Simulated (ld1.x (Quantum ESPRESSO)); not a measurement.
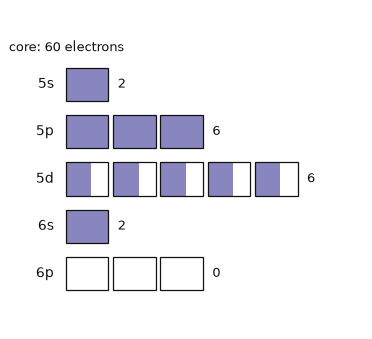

The valence shells of the reference configuration: a box for each of the 2l + 1 orbitals, shaded by the share of the shell that is filled, with the electron count at the right.

Pseudopotential generation, with input and output: Os

Osmium (Os, Z = 76), core [Kr] 4d10 4f14, reference valence 5s2 5p6 5d6 6s2 6p0, valence charge 16. Level asked for: ultrasoft potential, PBE, scalar-relativistic, made with ld1.x (Quantum ESPRESSO) 7.5.

**The input**
```
 &input
   title='Os', zed=76., rel=1, dft='PBE', iswitch=3,
   config='[Xe] 4f14 5d6 6s2 6p0',
   nld=3, rlderiv=2.35, eminld=-9.0, emaxld=5.0, deld=0.04
 /
 &inputp
   pseudotype=3, tm=.true., lloc=-1, rcloc=1.55,
   nlcc=.false.,
   which_augfun='PSQ', rmatch_augfun=1.45,
   file_pseudopw='Os.UPF', file_wfcaegen='ae.wfc', file_wfcncgen='nc.wfc', file_beta='beta', file_chi='chi', file_wfcusgen='us.wfc'
 /
6
5S  1  0   2.00   0.00  1.30  1.40  0.0
6S  2  0   2.00   0.00  1.30  1.40  0.0
5P  2  1   6.00   0.00  1.55  1.75  0.0
6P  3  1   0.00   0.00  1.55  1.75  0.0
5D  3  2   6.00   0.00  1.60  2.15  0.0
5D  3  2   0.00  -0.15  1.60  2.15  0.0
 &test
   configts(1)='5s2 5p6 5d6 6s2 6p0'
 /
```

Run as:
```bash
ld1.x < Os.in > Os.out
```

**Output**
```
     Program LD1 v.7.5
     --------------------------- All-electron run ----------------------------

     Os
     scalar relativistic calculation

     atomic number is 76.00
     dft =PBE   lsd =0 sic =0 latt =0  beta=0.20 tr2=1.0E-14
     Exchange-correlation= PBE
                           (   1   4   3   4   0   0   0)
     mesh =1275 r(mesh) =  98.91557 a.u. xmin = -7.00 dx = 0.01250
     1 Ry =  13.60569312 eV, c = 137.03599908

     n l     nl                  e(Ry)          e(Ha)          e(eV)
     1 0     1S 1( 2.00)     -5430.1462     -2715.0731    -73880.9027
     2 0     2S 1( 2.00)      -945.6987      -472.8494    -12866.8869
     2 1     2P 1( 6.00)      -823.3600      -411.6800    -11202.3830
     3 0     3S 1( 2.00)      -220.0785      -110.0393     -2994.3208
     3 1     3P 1( 6.00)      -184.1637       -92.0819     -2505.6750
     4 0     4S 1( 2.00)       -46.4449       -23.2225      -631.9155
     4 1     4P 1( 6.00)       -34.6678       -17.3339      -471.6795
     3 2     3D 1(10.00)      -144.0773       -72.0387     -1960.2717
     5 0     5S 1( 2.00)        -6.7289        -3.3645       -91.5514
     5 1     5P 1( 6.00)        -3.7366        -1.8683       -50.8392
     4 2     4D 1(10.00)       -20.0549       -10.0275      -272.8609
     4 3     4F 1(14.00)        -3.8204        -1.9102       -51.9789
     5 2     5D 1( 6.00)        -0.4597        -0.2299        -6.2549
     6 0     6S 1( 2.00)        -0.4518        -0.2259        -6.1465
     6 1     6P 1( 0.00)        -0.0933        -0.0466        -1.2693

     final scf error:  2.4E-15 reached in  25 iterations

     Etot =  -34507.716204 Ry,  -17253.858102 Ha, -469501.397054 eV

     Ekin =   38256.971299 Ry,   19128.485650 Ha,  520512.611316 eV
     Encl =  -85532.524044 Ry,  -42766.262022 Ha,-1163729.274172 eV
     Eh   =   13444.156886 Ry,    6722.078443 Ha,  182917.072883 eV
     Exc  =    -676.320346 Ry,    -338.160173 Ha,   -9201.807080 eV

     normalization and overlap integrals

     s(1S/1S) =  1.000000  <r> =   0.0177  <r2> =    0.0004  r(max) =   0.0110
     s(2S/2S) =  1.000000  <r> =   0.0749  <r2> =    0.0066  r(max) =   0.0636
     s(2P/2P) =  1.000000  <r> =   0.0673  <r2> =    0.0055  r(max) =   0.0520
     s(3S/3S) =  1.000000  <r> =   0.1939  <r2> =    0.0430  r(max) =   0.1794
     s(3P/3P) =  1.000000  <r> =   0.1945  <r2> =    0.0439  r(max) =   0.1772
     s(4S/4S) =  1.000000  <r> =   0.4318  <r2> =    0.2104  r(max) =   0.4042
     s(4P/4P) =  1.000000  <r> =   0.4594  <r2> =    0.2400  r(max) =   0.4250
     s(3D/3D) =  1.000000  <r> =   0.1762  <r2> =    0.0364  r(max) =   0.1450
     s(5S/5S) =  1.000000  <r> =   1.0059  <r2> =    1.1360  r(max) =   0.9110
     s(5P/5P) =  1.000000  <r> =   1.1696  <r2> =    1.5498  r(max) =   1.0323
     s(4D/4D) =  1.000000  <r> =   0.4890  <r2> =    0.2767  r(max) =   0.4357
     s(4F/4F) =  1.000000  <r> =   0.5565  <r2> =    0.3822  r(max) =   0.4042
     s(5D/5D) =  1.000000  <r> =   1.8168  <r2> =    3.9997  r(max) =   1.3590
     s(6S/6S) =  1.000000  <r> =   2.9803  <r2> =   10.1824  r(max) =   2.4763
     s(6P/6P) =  1.000000  <r> =   4.6965  <r2> =   26.2011  r(max) =   3.5582

     ------------------------ End of All-electron run ------------------------

     --------------------- Generating US pseudopotential ---------------------

      Generating local potential from pseudized AE potential:
      Matching radius rcloc =   1.5500

      Local pseudo, rcloc= 1.559 Estimated cut-off energy=    10.41 Ry
      Wfc-us  5S rcutus= 1.411  Estimated cut-off energy=    26.83 Ry
      Wfc-us  6S rcutus= 1.411  Estimated cut-off energy=    51.03 Ry
      Wfc-us  5P rcutus= 1.767  Estimated cut-off energy=    27.26 Ry
      Wfc-us  6P rcutus= 1.767  Estimated cut-off energy=    49.60 Ry
      Wfc-us  5D rcutus= 2.158  Estimated cut-off energy=    24.96 Ry
      Wfc-us  5D rcutus= 2.158  Estimated cut-off energy=    26.54 Ry

     Q pseudized with Bessel functions
     Expected ecutrho=     183.2759 due to l1=  2   l2=  2

 %%%%%%%%%%%%%%%%%%%%%%%%%%%%%%%%%%%%%%%%%%%%%%%%%%%%%%%%%%%%%%%%%%%%%%%%%%%%%%
     Error in routine chargeps (1):
     negative rho
 %%%%%%%%%%%%%%%%%%%%%%%%%%%%%%%%%%%%%%%%%%%%%%%%%%%%%%%%%%%%%%%%%%%%%%%%%%%%%%

     stopping ...
```

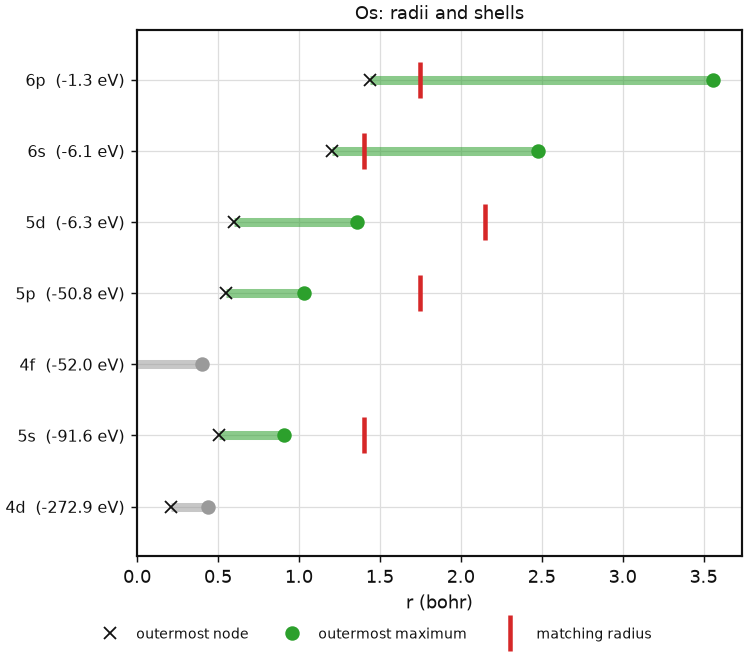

Outer shells of the all-electron reference atom: each bar runs from the outermost node (or the nucleus) to the outermost maximum of u(r); the tick is the radius chosen for the pseudo-wave. Shells without a tick have no pseudo-wave of their own. Levels, nodes and maxima are from ld1.x, scalar-relativistic.

- Radii against the shells: 5s: 1.40 bohr, outside the maximum; 5p: 1.75 bohr, outside the maximum; 5d: 2.15 bohr, outside the maximum; 6s: 1.40 bohr, between node and maximum; 6p: 1.75 bohr, between node and maximum.

**What the run reported**

| quantity | value |
| --- | --- |
| outcome | ended with an error |
| hardware | 1 CPU thread, shared host |

**What went wrong**

The generator stopped with the message “chargeps: negative rho”. In words: the spherical valence density built from the smooth waves and the augmentation charge turned negative at some radius.

Timing: the calculation behind this lasted 0.13 s of wall time on one thread (processor not recorded).
